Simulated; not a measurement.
# Layer-resolved density of states of Ca/Cu(110)

The density of states of Ca/Cu(110), projected onto the atoms of each layer (PBE, 6 × 6 k-points in the plane). Symbols along the top name the layers, the dashed line is the Fermi level. The brightest or darkest 1 % of values share one colour.

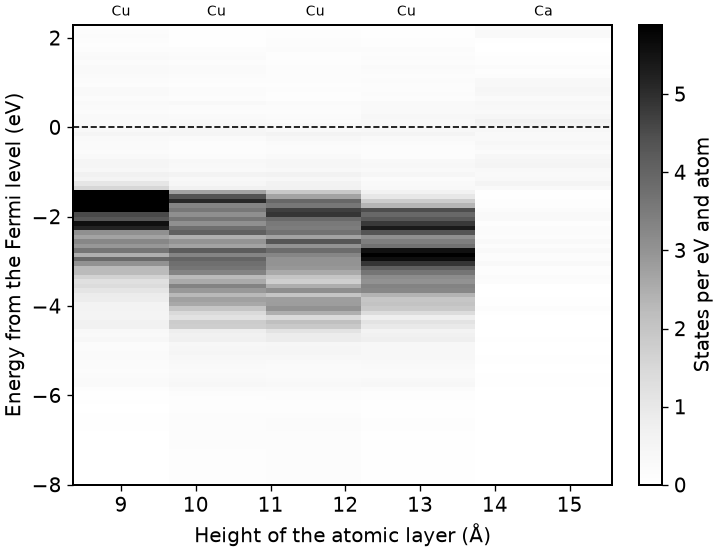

The filled Ca states in this window gather around −1.0 eV: 46 % of them lie within 0.75 eV of it. Within 1 eV of the Fermi level the Ca layer at 14.7 Å has the most states, 0.40 per eV and atom, and the Cu layers at 10.3 and 11.6 Å the fewest, 0.26. There is one Ca atom to 18.4 Å² of surface. Ca sits on the upper face alone, in hollows; whether it would rather sit elsewhere isn't told here. The lower face is bare. Only some of the empty bands were computed, so the map stops below the last of them and may lack states near its top.

Measured cost: 11 min on 4 threads of Arm Neoverse V1, shared host (relaxation of atoms and DOS, PBE, CaCu8, 18 atoms, k-mesh 6×6×1, cutoff 420 eV).
